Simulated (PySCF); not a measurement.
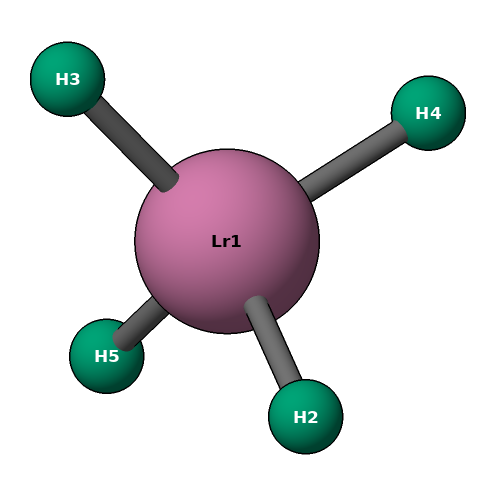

The questions are on Mulliken charges. Charge −1, singlet. The geometry was computed by an optimisation with PBE0/RSC97/def2-TZVP with core potentials. Level of theory: RKS-based B2PLYP, Lr Stuttgart RSC 1997 with ECP60, H def2-TZVP; scalar-relativistic core potentials; density fitting (PySCF 2.14.0).

Give the Mulliken charges atom by atom.

```csv
atom,value (e)
Lr1,0.43
H2,−0.36
H3,−0.36
H4,−0.36
H5,−0.36
```

Mulliken values depend strongly on the basis set and can even reverse the polarity of a bond. The search tried a few shapes and spins; others may lie lower.

Cost: the PySCF run behind this (5 atoms in its input) took 7 s (wall time) on 2 threads of Arm Neoverse V1. The host was shared with other jobs, which can slow a run.
